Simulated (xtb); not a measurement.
## Geometry relaxation of C$_{2}$H$_{4}$N$_{2}$O$_{2}$ (part 1 of 2)

- system: C$_{2}$H$_{4}$N$_{2}$O$_{2}$ (oxamide), SMILES NC(=O)C(N)=O
- method: GFN2-xTB (xtb 6.7.1 later snapshot)

The geometry comes from this level: GFN2-xTB.

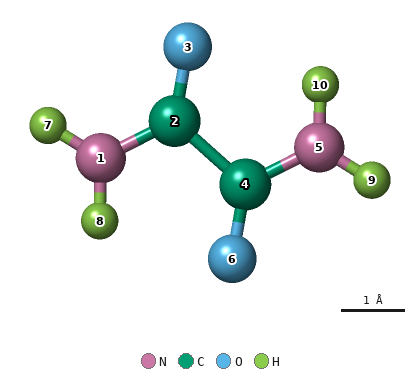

*The input geometry (ball-and-stick view, seen on its broad side; atoms are numbered from 1 in the order of the input).*

Bond lengths as drawn: C–C 1.54 Å, C–N 1.34 Å, C–O 1.21 Å and H–N 1.01 Å.

Input (input.xyz):
```
10

N     -0.146100    -1.754690    -0.203660
C      0.491840    -0.584130    -0.100450
O      1.692690    -0.409530    -0.149970
C     -0.491210     0.584020     0.098000
N      0.146250     1.754140     0.207870
O     -1.692370     0.409430     0.142920
H      0.351620    -2.617950    -0.338500
H     -1.153370    -1.741480    -0.144580
H     -0.352950     2.617210     0.339800
H      1.153580     1.742960     0.148560
```

File detailed.inp:
```
$chrg 0
$spin 0
$end
```

Command:
```bash
xtb input.xyz --opt vtight --input detailed.inp --gfn 2 --parallel 1 | tee input.out
```

Output:
```
* xtb version 6.7.1
   ID    Z sym.   atoms
    1    7 N      1, 5
    2    6 C      2, 4
    3    8 O      3, 6
    4    1 H      7-10

           -------------------------------------------------
          |                Calculation Setup                |
           -------------------------------------------------

          program call               : xtb input.xyz --opt vtight --input detailed.inp --gfn 2 --parallel 1
          coordinate file            : input.xyz
          omp threads                :                     1

           -------------------------------------------------
          |                 G F N 2 - x T B                 |
           -------------------------------------------------

      * Hamiltonian:
        H0-scaling (s, p, d)           1.850000    2.230000    2.230000
        zeta-weighting                 0.500000
      * Dispersion:
        s8                             2.700000
        a1                             0.520000
        a2                             5.000000
        s9                             5.000000
      * Repulsion:
        kExp                           1.500000    1.000000
        rExp                           1.000000
      * Coulomb:
        alpha                          2.000000
        third order                    shell-resolved
        anisotropic                    true
        a3                             3.000000
        a5                             4.000000
        cn-shift                       1.200000
        cn-exp                         4.000000
        max-rad                        5.000000

          ...................................................
          :                      SETUP                      :
          :.................................................:
          :  # basis functions                  28          :
          :  # atomic orbitals                  28          :
          :  # shells                           16          :
          :  # electrons                        34          :
          :  max. iterations                   250          :
          :  Hamiltonian                  GFN2-xTB          :
          :  restarted?                      false          :
          :  GBSA solvation                  false          :
          :  PC potential                    false          :
          :  electronic temp.          300.0000000     K    :
          :  accuracy                    1.0000000          :
          :  -> integral cutoff          0.2500000E+02      :
          :  -> integral neglect         0.1000000E-07      :
          :  -> SCF convergence          0.1000000E-05 Eh   :
          :  -> wf. convergence          0.1000000E-03 e    :
          :  Broyden damping             0.4000000          :
          :  net charge                          0          :
          :  unpaired electrons                  0          :
          ...................................................

 iter      E             dE          RMSdq      gap      omega  full diag
   1    -20.3757121 -0.203757E+02  0.594E+00    3.83       0.0  T
   2    -20.5050893 -0.129377E+00  0.321E+00    3.20       1.0  T
   3    -20.5129130 -0.782376E-02  0.177E+00    3.24       1.0  T
   4    -20.5129972 -0.841457E-04  0.268E-01    3.31       1.0  T
   5    -20.5131985 -0.201263E-03  0.108E-01    3.27       1.0  T
   6    -20.5131783  0.201128E-04  0.788E-02    3.28       1.0  T
   7    -20.5132212 -0.428710E-04  0.860E-03    3.28       3.7  T
   8    -20.5132210  0.209989E-06  0.822E-03    3.28       3.8  T
   9    -20.5132214 -0.386575E-06  0.889E-04    3.28      35.6  T
  10    -20.5132214 -0.370403E-08  0.127E-04    3.28     249.9  T

   *** convergence criteria satisfied after 10 iterations ***

         #    Occupation            Energy/Eh            Energy/eV
      -------------------------------------------------------------
         1        2.0000           -0.7187312             -19.5577
       ...           ...                  ...                  ...
        11        2.0000           -0.5380721             -14.6417
        12        2.0000           -0.5258723             -14.3097
        13        2.0000           -0.4993554             -13.5882
        14        2.0000           -0.4570373             -12.4366
        15        2.0000           -0.4392486             -11.9526
        16        2.0000           -0.4358168             -11.8592
        17        2.0000           -0.3905296             -10.6269 (HOMO)
        18                         -0.2700445              -7.3483 (LUMO)
        19                         -0.1623397              -4.4175
        20                         -0.0103848              -0.2826
        21                          0.0173096               0.4710
        22                          0.0895140               2.4358
       ...                                ...                  ...
        28                          0.7237719              19.6948
      -------------------------------------------------------------
                  HL-Gap            0.1204851 Eh            3.2786 eV
             Fermi-level           -0.3302870 Eh           -8.9876 eV

 SCC (total)                   0 d,  0 h,  0 min,  0.003 sec
 SCC setup                      ...        0 min,  0.000 sec (  1.596%)
 Dispersion                     ...        0 min,  0.000 sec (  1.298%)
 classical contributions        ...        0 min,  0.000 sec (  0.183%)
 integral evaluation            ...        0 min,  0.000 sec ( 13.184%)
 iterations                     ...        0 min,  0.002 sec ( 54.525%)
 molecular gradient             ...        0 min,  0.001 sec ( 26.679%)
 printout                       ...        0 min,  0.000 sec (  2.261%)

         :::::::::::::::::::::::::::::::::::::::::::::::::::::
         ::                     SUMMARY                     ::
         :::::::::::::::::::::::::::::::::::::::::::::::::::::
         :: total energy             -20.301163717780 Eh    ::
         :: gradient norm              0.000427446492 Eh/a0 ::
         :: HOMO-LUMO gap              3.278565118867 eV    ::
         ::.................................................::
         :: SCC energy               -20.513219598257 Eh    ::
         :: -> isotropic ES            0.074626552308 Eh    ::
         :: -> anisotropic ES          0.000478067473 Eh    ::
         :: -> anisotropic XC          0.001973699018 Eh    ::
         :: -> dispersion             -0.005283136960 Eh    ::
         :: repulsion energy           0.212055880477 Eh    ::
         :: add. restraining           0.000000000000 Eh    ::
         :: total charge              -0.000000000000 e     ::
         :::::::::::::::::::::::::::::::::::::::::::::::::::::

      -----------------------------------------------------------
     |                   =====================                   |
     |                        A N C O P T                        |
     |                   =====================                   |
     |               Approximate Normal Coordinate               |
     |                Rational Function Optimizer                |
      -----------------------------------------------------------

          ...................................................
          :                      SETUP                      :
          :.................................................:
          :   optimization level         verytight          :
          :   max. optcycles                   200          :
          :   ANC micro-cycles                  20          :
          :   degrees of freedom                24          :
          :.................................................:
          :   RF solver                   davidson          :
          :   write xtbopt.log                true          :
          :   linear?                        false          :
          :   energy convergence         0.1000000E-06 Eh   :
          :   grad. convergence          0.2000000E-03 Eh/α :
          :   maximum RF displ.          1.0000000          :
          :   Hlow (freq-cutoff)         0.1000000E-01      :
          :   Hmax (freq-cutoff)         5.0000000          :
          :   S6 in model hess.         20.0000000          :
          ...................................................

generating ANC from exact Hessian ...
Using Lindh-Hessian (1995)
 Shifting diagonal of input Hessian by    1.3760775737477280E-003
 Lowest  eigenvalues of input Hessian
    0.000000    0.000000    0.000000    0.000000    0.000000    0.000000
    0.010000    0.015284    0.019647    0.027926    0.046240    0.077851
    0.087938    0.146577    0.154325    0.154685    0.187992    0.239091
 Highest eigenvalues
    1.504742    1.551279    1.830140    2.035946    2.287586    2.514758

........................................................................
.............................. CYCLE    1 ..............................
........................................................................

 iter      E             dE          RMSdq      gap      omega  full diag
   1    -20.5132214 -0.205132E+02  0.211E-05    3.28       0.0  T
   2    -20.5132214 -0.397904E-12  0.121E-05    3.28    2618.5  T
   3    -20.5132214 -0.355271E-13  0.589E-06    3.28    5371.6  T
     SCC iter.                  ...        0 min,  0.001 sec
     gradient                   ...        0 min,  0.001 sec
 * total energy  :   -20.3011637 Eh     change       -0.1070219E-09 Eh
   gradient norm :     0.0004252 Eh/α   predicted     0.0000000E+00 (-100.00%)
   displ. norm   :     0.0034212 α      lambda       -0.3223736E-06
   maximum displ.:     0.0022052 α      in ANC's #1, #3, #2, ...

........................................................................
.............................. CYCLE    2 ..............................
........................................................................

 iter      E             dE          RMSdq      gap      omega  full diag
   1    -20.5131236 -0.205131E+02  0.380E-03    3.28       0.0  T
   2    -20.5131236 -0.113414E-07  0.214E-03    3.28      14.8  T
   3    -20.5131236 -0.273079E-09  0.862E-04    3.28      36.7  T
   4    -20.5131236 -0.983650E-09  0.944E-05    3.28     335.1  T
     SCC iter.                  ...        0 min,  0.001 sec
     gradient                   ...        0 min,  0.001 sec
 * total energy  :   -20.3011640 Eh     change       -0.2953156E-06 Eh
   gradient norm :     0.0001520 Eh/α   predicted    -0.1598745E-06 ( -45.86%)
   displ. norm   :     0.0037252 α      lambda       -0.1402367E-06
   maximum displ.:     0.0023448 α      in ANC's #1, #3, #2, ...

........................................................................
.............................. CYCLE    3 ..............................
........................................................................

 iter      E             dE          RMSdq      gap      omega  full diag
   1    -20.5131258 -0.205131E+02  0.317E-03    3.28       0.0  T
   2    -20.5131258 -0.707461E-08  0.186E-03    3.28      17.0  T
   3    -20.5131258 -0.147963E-09  0.660E-04    3.28      47.9  T
   4    -20.5131258 -0.601421E-09  0.836E-05    3.28     378.5  T
     SCC iter.                  ...        0 min,  0.001 sec
     gradient                   ...        0 min,  0.001 sec
 * total energy  :   -20.3011641 Eh     change       -0.1335409E-06 Eh
   gradient norm :     0.0001287 Eh/α   predicted    -0.6905032E-07 ( -48.29%)
   displ. norm   :     0.0039247 α      lambda       -0.9126241E-07
   maximum displ.:     0.0027170 α      in ANC's #1, #7, #2, ...

........................................................................
.............................. CYCLE    4 ..............................
........................................................................

 iter      E             dE          RMSdq      gap      omega  full diag
   1    -20.5131478 -0.205131E+02  0.353E-03    3.28       0.0  T
   2    -20.5131478 -0.159030E-08  0.210E-03    3.28      15.1  T
   3    -20.5131478  0.113211E-09  0.325E-04    3.28      97.2  T
   4    -20.5131478 -0.607162E-09  0.853E-05    3.28     370.7  T
     SCC iter.                  ...        0 min,  0.001 sec
     gradient                   ...        0 min,  0.001 sec
 * total energy  :   -20.3011642 Eh     change       -0.5618928E-07 Eh
   gradient norm :     0.0001411 Eh/α   predicted    -0.4701313E-07 ( -16.33%)
   displ. norm   :     0.0013357 α      lambda       -0.3466158E-07
   maximum displ.:     0.0009502 α      in ANC's #1, #7, #4, ...

   *** GEOMETRY OPTIMIZATION CONVERGED AFTER 4 ITERATIONS ***

------------------------------------------------------------------------
 total energy gain   :        -0.0000005 Eh       -0.0003 kcal/mol
 total RMSD          :         0.0033784 a0        0.0018 Å
 total power (kW/mol):        -0.0003184 (step)   -0.1349 (real)
------------------------------------------------------------------------

 ANCopt (total)                0 d,  0 h,  0 min,  0.009 sec
 optimizer setup                ...        0 min,  0.000 sec (  0.503%)
 model hessian                  ...        0 min,  0.000 sec (  3.039%)
 ANC generation                 ...        0 min,  0.000 sec (  1.028%)
 coordinate transformation      ...        0 min,  0.000 sec (  0.211%)
 single point calculation       ...        0 min,  0.008 sec ( 85.248%)
 optimization log               ...        0 min,  0.000 sec (  1.699%)
 hessian update                 ...        0 min,  0.000 sec (  0.173%)
 rational function              ...        0 min,  0.000 sec (  2.217%)

================
 final structure:
================
```

Cost: the xtb run behind this (10 atoms in its input) took 0.03 s of wall time on one thread of Arm Neoverse V2. The host was shared with other jobs.
